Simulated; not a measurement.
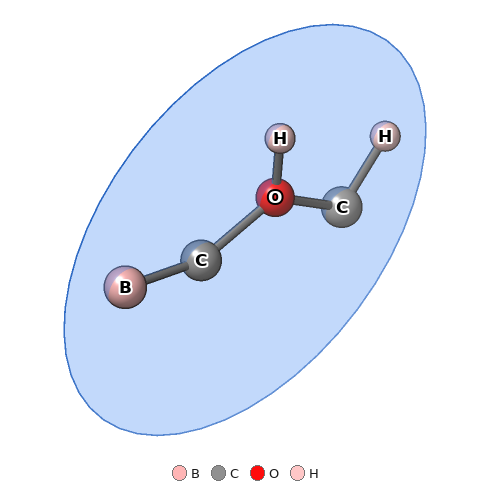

All proper rotation axes (lines) and mirror planes (discs) of the structure are drawn in. Depth is shown by fading: the farther an atom, the more it takes the colour of the background. State: neutral, doublet. The geometry was computed by an optimisation with PBE-D4/def2-SVP. No frequency run is at hand to confirm it as a minimum.

Q: Name the symmetry elements and the point group.

A: It has 1 mirror plane. Point group Cs. The group has 2 operations. The geometry is achiral, and symmetry allows a dipole moment.

Time and hardware: the calculation behind this (6 atoms in its input) needed 11 s of wall time on 2 threads of AMD EPYC 9B45. The host was shared, so the time is rough. The program was a development build.
